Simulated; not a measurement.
Run report: SiNH5SCl2, geometry relaxation (part 2 of 2)

The same run, continued: SiNH5SCl2; RKS PBE-D4/6-31G*. The input holds or restrains some coordinates. It belongs to a series of runs on one base structure; here: pulled along the bonds that form and break, towards end B.

Geometry of the input (Å):
```
Si 0.0000  0.0000  0.0000
H  0.0000  0.0000  1.8100
N  1.7163  0.0000  -0.6061
H  2.2145  -0.9180  -0.7868
H  2.2175  0.9180  -0.7783
Cl -1.0032  1.7381  -0.7093
Cl -1.0032  -1.7381  -0.7093
S  -2.3345  0.0000  0.7757
H  -3.0901  -0.8728  -0.0163
H  -0.9511  0.0000  1.8802
```

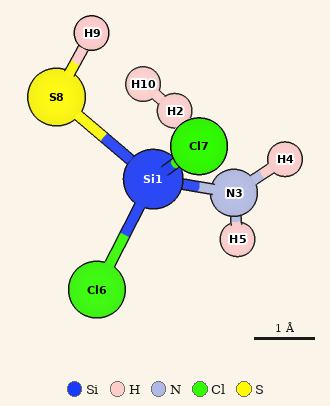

The geometry at step 11 of the log (ball-and-stick view, seen at a tilt; atoms are numbered from 1 in the order of the input).

Trajectory as extended XYZ, continued:
```
10
Properties=species:S:1:pos:R:3:forces:R:3 step=4 energy=-45307.91422
Si   -0.3458   -0.0021   -0.3311    1.2024  -0.1055  -0.8721
H     0.1098    0.0071    2.2695    2.7965   0.1164   0.3041
N     1.5312   -0.0012   -0.5851   -1.7890  -0.0573   0.1677
H     2.1143   -0.8545   -0.7417   -0.9798   0.5166   0.3969
H     2.1161    0.8520   -0.7367   -1.0052  -0.5238   0.3800
Cl   -0.8166    1.9486   -0.8615    1.3723   1.0121  -0.7867
Cl   -0.8311   -1.9482   -0.8890    1.1750  -0.9470  -0.9943
S    -2.4352    0.0784    0.5102   -0.2825   1.1016   1.5001
H    -3.0944   -0.9386   -0.0254   -0.0584  -1.0275  -0.2049
H    -0.5819   -0.0142    2.2505   -2.4313  -0.0855   0.1093
10
Properties=species:S:1:pos:R:3:forces:R:3 step=5 energy=-45308.93645
Si   -0.4294    0.0002   -0.3732    1.6689   0.0645  -1.0891
H     0.1599    0.0163    2.2392    1.6792   0.1094   0.0811
N     1.3951   -0.0081   -0.5641   -1.2716  -0.0601   0.2784
H     1.9837   -0.8501   -0.6823   -0.7472   0.1461   0.3084
H     1.9850    0.8343   -0.6777   -0.7775  -0.1682   0.3073
Cl   -0.6532    2.0191   -0.9409    0.5513   0.2540  -0.3886
Cl   -0.6973   -2.0009   -1.0004    0.2978  -0.1099  -0.4375
S    -2.4284    0.1343    0.5255   -0.2874   0.1582   0.4800
H    -2.9996   -0.9877    0.0251    0.2081  -0.2990   0.1443
H    -0.5497   -0.0301    2.3084   -1.3218  -0.0950   0.3155
10
Properties=species:S:1:pos:R:3:forces:R:3 step=6 energy=-45309.51911
Si   -0.4606    0.0345   -0.4788    0.6666   0.0314  -0.6304
H     0.2003    0.0109    2.1111    0.6938   0.0251   0.1283
N     1.2848   -0.0160   -0.4787   -0.2520   0.0197   0.2764
H     1.8441   -0.8701   -0.5643   -0.3993  -0.0096   0.1918
H     1.8721    0.8209   -0.5473   -0.3748  -0.0053   0.1866
Cl   -0.5525    2.0704   -1.0759    0.0149  -0.1164  -0.2858
Cl   -0.6712   -1.9677   -1.1566   -0.0609   0.0424  -0.4502
S    -2.3751    0.1462    0.5469   -0.3304  -0.1779   0.0095
H    -2.8792   -1.0700    0.1533    0.3161   0.2118   0.2314
H    -0.4966   -0.0318    2.3501   -0.2740  -0.0211   0.3425
10
Properties=species:S:1:pos:R:3:forces:R:3 step=7 energy=-45309.81986
Si   -0.4917    0.0411   -0.5603    0.1448   0.0409  -0.2451
H     0.2701   -0.0080    2.0047    1.1432   0.0062  -0.0913
N     1.2169   -0.0210   -0.3424   -0.1142  -0.0465   0.1341
H     1.7576   -0.8834   -0.4141   -0.1859  -0.0306   0.1272
H     1.7958    0.8177   -0.3966   -0.1637   0.0156   0.1232
Cl   -0.5703    2.0515   -1.2080    0.0011  -0.1509  -0.4062
Cl   -0.7172   -1.9268   -1.3414   -0.0637   0.3358  -0.3670
S    -2.3419    0.1711    0.5694   -0.1224  -0.3433  -0.1764
H    -2.7604   -1.0944    0.2524    0.1115   0.1916   0.2311
H    -0.3927   -0.0205    2.2962   -0.7506  -0.0189   0.6703
10
Properties=species:S:1:pos:R:3:forces:R:3 step=8 energy=-45310.02563
Si   -0.4929    0.0600   -0.5846   -0.1973  -0.1192  -0.5208
H     0.2805   -0.0060    1.9700    1.3256   0.0109  -0.2469
N     1.1886   -0.0253   -0.2667   -0.1111   0.0071   0.1433
H     1.7078   -0.8985   -0.3370   -0.0485  -0.0193   0.1088
H     1.7660    0.8119   -0.3144    0.0037   0.0047   0.1039
Cl   -0.5698    2.0163   -1.3677   -0.0597  -0.3029  -0.2126
Cl   -0.7463   -1.8353   -1.5134   -0.0374   0.4110  -0.2396
S    -2.3032    0.1504    0.6063   -0.1172  -0.0627  -0.1347
H    -2.7164   -1.1249    0.3501    0.1536   0.0948   0.0884
H    -0.3481   -0.0214    2.3172   -0.9116  -0.0245   0.9100
10
Properties=species:S:1:pos:R:3:forces:R:3 step=9 energy=-45310.19000
Si   -0.4997    0.0629   -0.6074   -0.2353  -0.0537  -0.4921
H     0.2932   -0.0006    1.9439    1.3210   0.0057  -0.3596
N     1.1637   -0.0322   -0.2030   -0.1386   0.0059   0.0678
H     1.6758   -0.9117   -0.2558   -0.0352   0.0358   0.0901
H     1.7497    0.8003   -0.2354    0.0121  -0.0334   0.0782
Cl   -0.6042    1.9438   -1.5085   -0.0096  -0.1313  -0.1522
Cl   -0.7884   -1.7216   -1.6718   -0.0194   0.1639  -0.2137
S    -2.2633    0.1372    0.6510   -0.1149  -0.0574  -0.1582
H    -2.6651   -1.1399    0.3938    0.1111   0.0782   0.0527
H    -0.2954   -0.0110    2.3530   -0.8912  -0.0139   1.0870
10
Properties=species:S:1:pos:R:3:forces:R:3 step=10 energy=-45310.27445
Si   -0.5166    0.0816   -0.6616   -0.2441  -0.1507  -0.3859
H     0.2830    0.0340    1.8911    1.2916  -0.0111  -0.4782
N     1.1164   -0.0542   -0.1600   -0.0887   0.0164  -0.0766
H     1.5990   -0.9520   -0.1382   -0.0343   0.0692   0.0345
H     1.7325    0.7555   -0.1700    0.0461  -0.0023   0.0594
Cl   -0.6065    1.9443   -1.5859    0.0015  -0.1470  -0.0262
Cl   -0.8179   -1.6206   -1.8412   -0.0236   0.1382  -0.1226
S    -2.2275    0.1088    0.6646   -0.1922   0.0235  -0.3060
H    -2.5446   -1.2044    0.4944    0.0768   0.0487   0.0051
H    -0.2517    0.0343    2.3666   -0.8330   0.0152   1.2965
10
Properties=species:S:1:pos:R:3:forces:R:3 step=11 energy=-45310.30422
Si   -0.5277    0.0706   -0.6910   -0.3458   0.0206  -0.6093
H     0.2966    0.0304    1.8565    1.3236  -0.0810  -0.5153
N     1.0883   -0.0727   -0.1677    0.3228  -0.0910  -0.0575
H     1.5519   -0.9704   -0.0208   -0.0786   0.1084  -0.0064
H     1.7064    0.7340   -0.0713   -0.1109  -0.0865   0.0164
Cl   -0.6144    1.9047   -1.6427    0.0175   0.1126   0.0104
Cl   -0.8595   -1.5106   -2.0030    0.0212  -0.0666   0.0131
S    -2.2264    0.1157    0.6331   -0.3024  -0.2133  -0.2633
H    -2.4119   -1.2413    0.6381    0.0681   0.2168   0.0264
H    -0.2371    0.0667    2.3287   -0.9155   0.0801   1.3853
10
Properties=species:S:1:pos:R:3:forces:R:3 step=12 energy=-45310.32176 accepted=F
Si   -0.5214    0.0724   -0.7410   -0.3969   0.0692  -0.5619
H     0.1589    0.0412    1.8544    0.9556  -0.1003  -0.2977
N     1.0956   -0.0977   -0.2342    0.5247  -0.0733   0.1478
H     1.5386   -1.0000   -0.0403   -0.1436   0.1885  -0.0496
H     1.7080    0.7041   -0.0529   -0.2441  -0.1992  -0.0145
Cl   -0.5996    1.9358   -1.6437   -0.0016   0.0042   0.0247
Cl   -0.8718   -1.4874   -2.0794    0.0371   0.0261   0.0731
S    -2.1914    0.1183    0.6173   -0.4550  -0.5791  -0.4069
H    -2.2601   -1.2592    0.7603    0.0553   0.5850  -0.0214
H    -0.2905    0.0997    2.4193   -0.3315   0.0790   1.1063
10
Properties=species:S:1:pos:R:3:forces:R:3 step=13 energy=-45310.31952
Si   -0.5277    0.0693   -0.7144   -0.3126  -0.0149  -0.5564
H     0.2715    0.0505    1.8422    1.3193  -0.0859  -0.5341
N     1.0913   -0.0902   -0.2021    0.3250   0.0331  -0.0234
H     1.5449   -0.9904   -0.0443   -0.0632   0.0858  -0.0052
H     1.6873    0.7178   -0.0059   -0.1527  -0.1667  -0.0023
Cl   -0.6159    1.9207   -1.6314    0.0098   0.0839  -0.0027
Cl   -0.8466   -1.5072   -2.0356    0.0095  -0.0263   0.0261
S    -2.2270    0.1191    0.6089   -0.3349  -0.1631  -0.2818
H    -2.3572   -1.2386    0.7189    0.0802   0.1781   0.0014
H    -0.2543    0.0763    2.3237   -0.8805   0.0762   1.3784
10
Properties=species:S:1:pos:R:3:forces:R:3 step=14 energy=-45310.33967
Si   -0.5303    0.0727   -0.7326   -0.2870   0.0538  -0.5110
H     0.2432    0.0135    1.8323    1.1491  -0.2031  -0.3928
N     1.0981   -0.1025   -0.2474    0.4166   0.3529   0.1212
H     1.5343   -1.0053   -0.0627   -0.0453   0.0373  -0.0071
H     1.6655    0.7032    0.0557   -0.3110  -0.4143  -0.1014
Cl   -0.6165    1.9433   -1.6205    0.0039  -0.0187  -0.0042
Cl   -0.8438   -1.5125   -2.0432   -0.0009   0.0077  -0.0049
S    -2.2346    0.1240    0.5880   -0.2724  -0.2393  -0.3157
H    -2.2755   -1.2339    0.7721    0.0275   0.2327   0.0153
H    -0.2741    0.1248    2.3181   -0.6806   0.1910   1.2006
10
Properties=species:S:1:pos:R:3:forces:R:3 step=15 energy=-45310.34934
Si   -0.5272    0.0897   -0.7516   -0.3138   0.0500  -0.5376
H     0.2237   -0.0433    1.8163    1.2850  -0.2255  -0.5198
N     1.1035   -0.0801   -0.2670    0.1751   0.1403   0.0526
H     1.5193   -0.9909   -0.0802    0.0022  -0.0110   0.0066
H     1.6346    0.7010    0.1256   -0.1030  -0.1311  -0.0251
Cl   -0.6305    1.9383   -1.6822   -0.0015  -0.0337   0.0100
Cl   -0.8199   -1.5220   -2.0320    0.0084  -0.0065  -0.0271
S    -2.2432    0.1580    0.5534   -0.2307  -0.0950  -0.2801
H    -2.1967   -1.1685    0.8817    0.0156   0.1444  -0.0070
H    -0.2975    0.0450    2.2958   -0.8373   0.1681   1.3274
10
Properties=species:S:1:pos:R:3:forces:R:3 step=16 energy=-45310.35502
Si   -0.5246    0.0987   -0.7814   -0.3005   0.0866  -0.5273
H     0.1732   -0.1585    1.7957    1.2692  -0.3623  -0.5783
N     1.1092   -0.0530   -0.2888    0.0989   0.1517   0.1230
H     1.5110   -0.9720   -0.1131    0.0470  -0.0443   0.0122
H     1.5876    0.6982    0.2165   -0.0983  -0.1314  -0.0729
Cl   -0.6557    1.9230   -1.7526   -0.0006  -0.0164  -0.0216
Cl   -0.7815   -1.5327   -2.0457   -0.0001   0.0206   0.0097
S    -2.2416    0.2033    0.5212   -0.1440  -0.3918  -0.1660
H    -2.0921   -1.0749    1.0207   -0.0753   0.4139  -0.1594
H    -0.3192   -0.0049    2.2872   -0.7964   0.2735   1.3806
10
Properties=species:S:1:pos:R:3:forces:R:3 step=17 energy=-45310.36035
Si   -0.5207    0.1019   -0.7804   -0.2627   0.5587  -0.4767
H     0.1927   -0.2772    1.7746    1.2513  -0.2523  -0.5702
N     1.1155    0.0082   -0.2773   -0.0119  -0.0113   0.0054
H     1.5659   -0.8935   -0.1292    0.0155  -0.0137   0.0255
H     1.5422    0.7651    0.2570    0.0260  -0.0094  -0.0124
Cl   -0.6689    1.8738   -1.8754    0.0005  -0.2108   0.1221
Cl   -0.7841   -1.5811   -1.9424   -0.0067  -0.1873  -0.1105
S    -2.2120    0.3030    0.5458   -0.2162   0.1290  -0.4044
H    -2.1503   -0.9688    1.0159   -0.0046  -0.0702   0.0499
H    -0.3143   -0.2042    2.2712   -0.7912   0.0673   1.3713
10
Properties=species:S:1:pos:R:3:forces:R:3 step=18 energy=-45310.36434
Si   -0.5207    0.1248   -0.7861   -0.2201   0.1748  -0.4651
H     0.1933   -0.3221    1.7572    1.2532  -0.2453  -0.5656
N     1.1128    0.0200   -0.2727    0.0376   0.0911   0.0197
H     1.5470   -0.8854   -0.0938   -0.0090   0.0316  -0.0057
H     1.5491    0.7851    0.2449   -0.0052  -0.0635  -0.0332
Cl   -0.6751    1.8697   -1.9055    0.0022  -0.1278   0.1034
Cl   -0.7684   -1.5861   -1.9285   -0.0130  -0.0661  -0.0501
S    -2.2122    0.3143    0.5398   -0.2700   0.1503  -0.3448
H    -2.1417   -0.9429    1.0549    0.0262   0.0061  -0.0347
H    -0.3178   -0.2502    2.2496   -0.8019   0.0488   1.3761
```

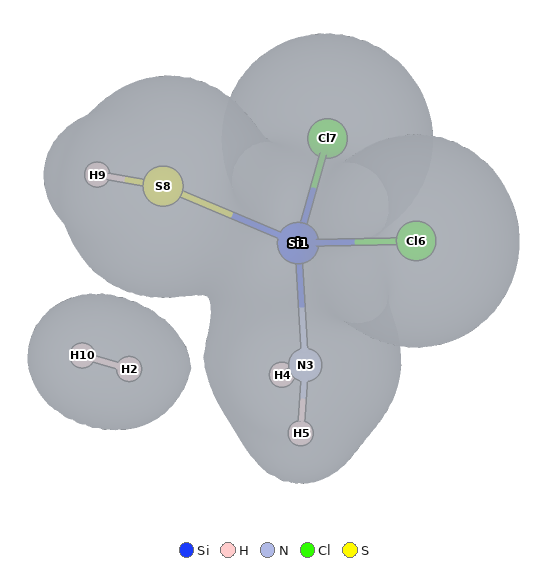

Isosurface of the total electron density at 0.15 e/Å³ (grey), seen at a tilt. At this value the surface falls into two separate pieces. It is pinched off along the Si···H (2.68 Å) contacts. On the grid the lowest density along these lines, outside the cores, is 0.1 e/Å³ (Si···H, 2.68 Å), 0.94 e/Å³ (Si–N, 1.72 Å), 0.65 e/Å³ (Si–Cl, 2.07 Å) and 0.67 e/Å³ (Si–S, 2.16 Å).

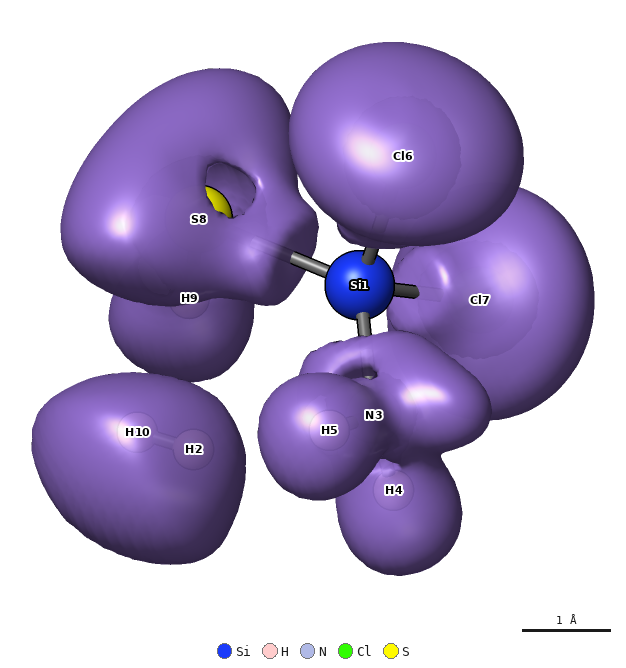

Isosurface of the ELF at 0.75 (purple), seen at a tilt. Core shells and regions of very low density are left out.

A run of the PBE-D4/6-31G* relaxation behind this (10 atoms in its input) needed 49 s of wall time on 2 threads of Arm Neoverse V1, with a peak memory of 0.15 GiB. Command: `dft run input.yaml --threads 2 --pin off --max-ram 3072MiB --backend cpu --events-out ev --progress --plain --runs-dir out`. The host was shared, so the time is rough. The program was a development build.
